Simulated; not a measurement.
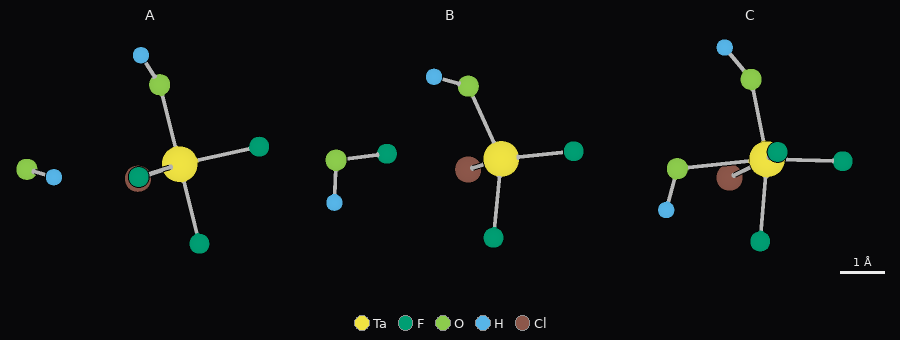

3 geometries from one relaxation of TaH2O2ClF3 (multiplicity 2), in shuffled order. A ball-and-stick model, seen at a tilt.

The run was meant to prepare an end point of a later path (reaction) calculation, from a guessed geometry; whether the relaxed structure still is that end point isn't judged here.

All numbers below come from UKS PBE/def2-SVP. (collinear spin; force threshold 0.03 eV/Å; at most 50 steps)

Order the frames from highest to lowest energy.

Answer. B, A, C. They are steps 0, 15, 37, at +479.2 kJ/mol, +135.2 kJ/mol relative to the last. The atom that moves furthest after the best rigid fit is an F atom (2.41 Å). By element the largest moves are F 2.41 Å, O 1.88 Å, H 1.86 Å, Ta 1.31 Å, Cl 1.23 Å. Among the contacts that change: Cl–O 5.473 → 2.434 Å, O–Ta 4.475 → 2.098 Å, H–Ta 4.668 → 2.615 Å, F–O 1.356 → 3.183 Å. New bonds form, among them: F–Ta (3.13 → 1.88 Å), O–Ta (4.48 → 2.10 Å). Bonds break, among them: F–O (1.36 → 3.18 Å). Among the angles between lasting bonds that change: F–Ta–Cl 137.0° → 87.3°, O–Ta–F 138.2° → 164.0°, Ta–O–H 130.7° → 151.8°. After 35 accepted moves (37 points after the start) the energy has fallen by 479.2 kJ/mol. Largest force component: 3.5 eV/Å at the start, 0.019 eV/Å at the end. The line search rejected the trial steps at points 29, 36 of the run, counted from 0. Cost: 89 s on 4 threads of Intel(R) Xeon(R) 6975P-C (Granite Rapids), on a shared host, peak memory 0.38 GiB.
